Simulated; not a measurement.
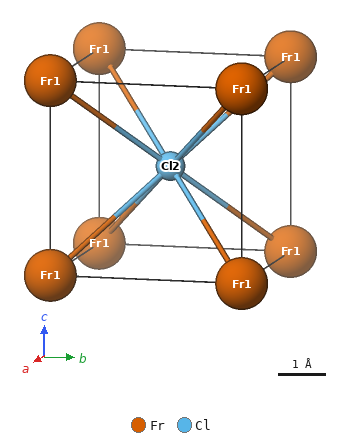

The structure (ball-and-stick view of the cell of the calculation, seen slightly off an axis; atoms are numbered from 1 in the order of the input).

# Single-point calculation of FrCl

FrCl (Pm-3m, 2 atoms in the cell), set up with DFT, PBE, plane waves, PAW.

The structure was built on a prototype by a generator; it need not be a known phase.

**Input file**
```yaml
crystal:
  lattice:
    - [4.2930525425, 0.0, 0.0]
    - [0.0, 4.2930525425, 0.0]
    - [0.0, 0.0, 4.2930525425]
  atoms:
    - { symbol: Fr, position: [0.0, 0.0, 0.0] }
    - { symbol: Cl, position: [0.5, 0.5, 0.5] }
basis:
  ecutwfc: 600
  ecutrho_ratio: 5
kpoints:
  mp_grid: { grid: [6, 6, 6] }
hamiltonian:
  xc: pbe
scf:
  occupations: { method: gaussian, width: 0.05 }
  mixing_beta: 0.3
  max_iter: 80
output:
  forces: true
  stress: true
```

Command:
```bash
dft run input.yaml --threads 2 --pin off --max-ram 3072MiB --backend cpu --events-out ev --progress --plain --runs-dir out
```

**The program's output**
```
Error: YAML parse error: error: line 18 column 3: unknown field `mixing_beta`, expected one of max_iter, algorithm, n_extra_bands, self_checks, convergence, lower_state_search, omitted_lower_state_checks, lower_solution_reach, mixing, occupations, eigensolver, initial_density, exx
  --> <input>:18:3
   |
16 | scf:
17 |   occupations: { method: gaussian, width: 0.05 }
18 |   mixing_beta: 0.3
   |   ^ unknown field `mixing_beta`, expected one of max_iter, algorithm, n_extra_bands, self_checks, convergence, lower_state_search, omitted_lower_state_checks, lower_solution_reach, mixing, occupations, eigensolver, initial_density, exx
19 |   max_iter: 80
20 | output:
   |
```

**Outcome**

- outcome: refused by the program
- space group (tolerance 0.01 Å): Pm-3m (221)
- hardware: 2 threads of Arm Neoverse V2, 24 GiB of memory available, shared host

**What went wrong**

This input holds a deliberate fault: a keyword of another program (`scf.mixing_beta`). The program refused the input: “YAML parse error: error: line 18 column 3: unknown field `mixing_beta`, expected one of max_iter, algorithm, n_extra_bands, self_checks, convergence, lower_state_search, omitted_lower_state_checks, lower_solution_reach, mixing, occupations, eigensolver, initial_density, exx --> <input>:18:3 | 16 | scf: 17 | …”

The run behind this (2 atoms in its input) lasted 0.02 s of wall time on 2 threads of Arm Neoverse V2. The machine was shared, and the program was a development build.
